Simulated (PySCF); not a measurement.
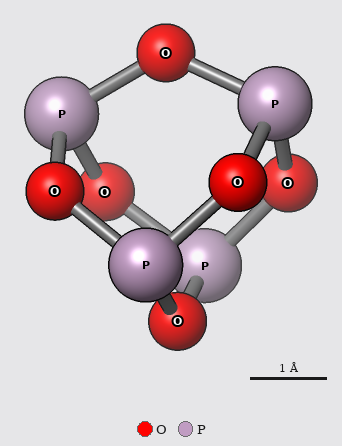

Figure 1. The input geometry (ball-and-stick view, seen at a tilt).

**Run report: P₄O₆, excited-state calculation**

- system: P₄O₆ (phosphorus(iii) oxide)
- method: TDDFT PBE0/def2-SVPD, vertical, gas phase, core orbitals frozen in the response (PySCF 2.14.0)

The geometry comes from this level: GFN2-xTB.

**Log**
```
coarse grid: 13016 points
cycle   1  E = -1814.7198198252  dE =  2.777e+00  |g| = 1.332e+00  |ddm| = 6.325e+00
cycle   2  E = -1814.4480520244  dE =  2.718e-01  |g| = 1.793e+00  |ddm| = 3.557e+00
cycle   3  E = -1815.0392973460  dE = -5.912e-01  |g| = 7.954e-02  |ddm| = 1.950e+00
cycle   4  E = -1815.0405484404  dE = -1.251e-03  |g| = 2.753e-02  |ddm| = 1.915e-01
cycle   5  E = -1815.0407143361  dE = -1.659e-04  |g| = 1.589e-03  |ddm| = 5.179e-02
cycle   6  E = -1815.0407147578  dE = -4.217e-07  |g| = 1.091e-03  |ddm| = 4.877e-03
final grid: 114952 points
cycle   7  E = -1815.2790001872  dE = -3.049e-05  |g| = 1.156e-02  |ddm| = 9.334e-02
cycle   8  E = -1815.2789797903  dE =  2.040e-05  |g| = 1.567e-02  |ddm| = 3.471e-02
cycle   9  E = -1815.2790240463  dE = -4.426e-05  |g| = 5.141e-04  |ddm| = 1.669e-02
cycle  10  E = -1815.2790240743  dE = -2.798e-08  |g| = 3.668e-04  |ddm| = 1.401e-03
cycle  11  E = -1815.2790240998  dE = -2.548e-08  |g| = 3.581e-05  |ddm| = 4.180e-04
cycle  12  E = -1815.2790241000  dE = -2.306e-10  |g| = 1.563e-05  |ddm| = 7.143e-05
```

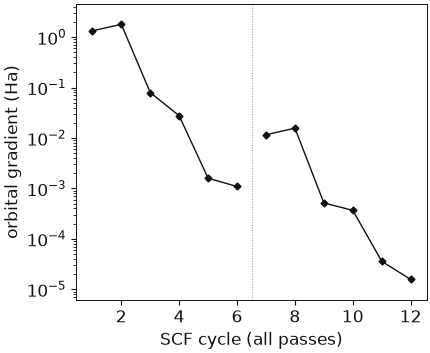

Figure 2. Convergence of the self-consistent field: orbital gradient against the SCF cycle. The dotted line marks the change from a coarse to the final integration grid. The first 6 cycles use a coarse grid, the final grid takes over at cycle 7, and the field converges after 12 cycles in all.

```
converged SCF energy = -1815.2790241000

Static polarisability (au): isotropic 91.403, principal 91.400 91.403 91.404

Singlet excitations
state   eV       nm        f      main configurations
  1   5.6302    220.2   0.00000   H->L+1 0.29, H->L 0.26, H-1->L 0.24
  2   5.6308    220.2   0.00000   H-1->L+1 0.26, H-2->L+1 0.20, H->L 0.19
  3   5.6311    220.2   0.00000   H-2->L 0.43, H-1->L+1 0.17, H-2->L+1 0.15
  4   5.7761    214.7   0.05367   H->L 0.39, H-1->L 0.30, H-1->L+1 0.17
  5   5.7766    214.6   0.05366   H-2->L 0.36, H->L+1 0.35, H-1->L 0.22
  6   5.7772    214.6   0.05365   H-2->L+1 0.57, H-1->L+1 0.21, H->L 0.12

Triplet excitations (Tamm-Dancoff, eV): 4.8156 4.8157
```

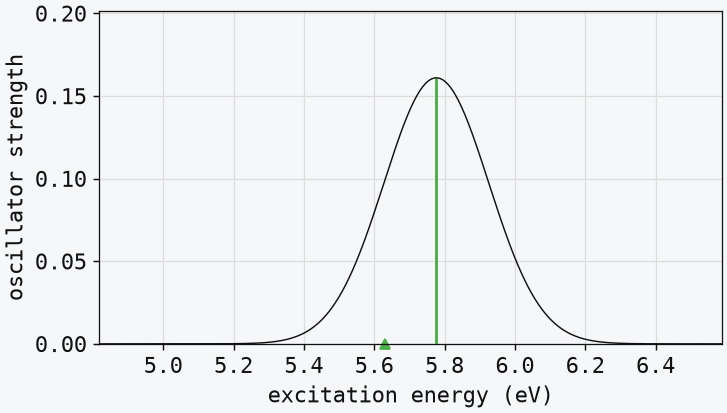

Figure 3. Computed excitations as sticks (degenerate states added up, dark ones marked on the axis), with a Gaussian envelope of 0.35 eV full width at half maximum, scaled to the tallest. Of the 6 states the lowest lies at 5.63 eV (f = 0.000); the strongest line is at 5.78 eV, or 215 nm (f = 0.161, summed over 3 states that lie within 0.004 eV).

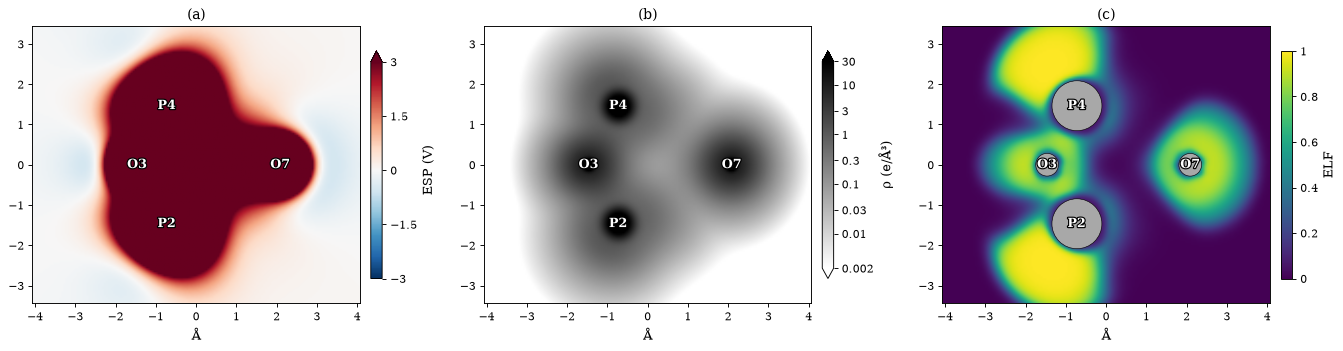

Figure 4. (a) electrostatic potential; (b) electron density; (c) ELF on the plane of atoms P2, O3 and P4. Grey discs, where drawn, cover atomic cores. The section cuts through P and O sites.

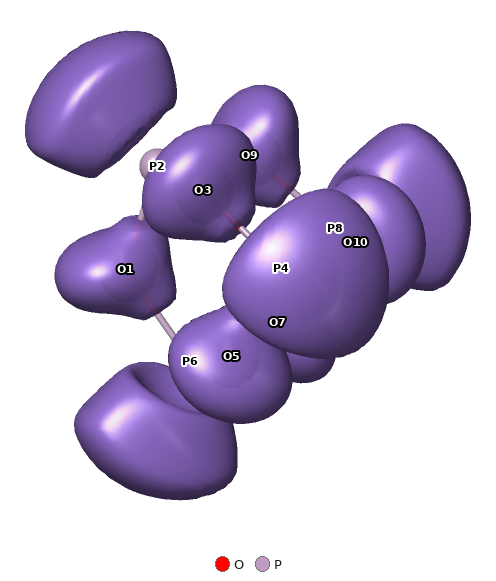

Figure 5. Isosurface of the ELF at 0.75 (purple), seen at a tilt. Only the valence region is drawn (cores and ρ < 0.01 e/Å³ removed). Profiles from the grid: P–O (1.64 Å): the ELF peaks at about 0.85 between the atoms (a polar covalent bond).

This output came from the following input.

**The input**
```
{"job": {"kind": "uv", "xc": "PBE0", "basis": "def2-SVPD", "nstates": 6, "ntriplets": 2}, "charge": 0, "multiplicity": 1}
O      1.230188    -1.268047    -0.200046
P      1.406918    -0.258398     1.083033
O      1.280706     1.190781     0.320762
P      0.087479     1.646923    -0.711119
O      0.099016     0.366086    -1.739119
P      0.028361    -1.219680    -1.318142
O     -1.279525    -1.189496    -0.325185
P     -1.519061    -0.167114     0.937351
O     -0.096792    -0.365583     1.734063
O     -1.228409     1.269182     0.195872
```

The first line tells a small driver script what to run in PySCF; the rest is the geometry in Å.

Run as:
```bash
OMP_NUM_THREADS=1 python <driver script> task.json out
```

**Key numbers**

| quantity | value |
| --- | --- |
| outcome | converged |
| total energy | −1815.279024 hartree |
| HOMO | −8.22 eV |
| LUMO | −1.38 eV |
| dipole moment | 0.00 D |
| mean polarisability | 91.40 a.u. |
| lowest singlet excitation | 5.63 eV |
| hardware | 1 CPU thread, shared host |
| wall time | 61 s |
| peak memory | 0.91 GiB |

Hardware used: one thread of Arm Neoverse V1. The machine was shared with other jobs.
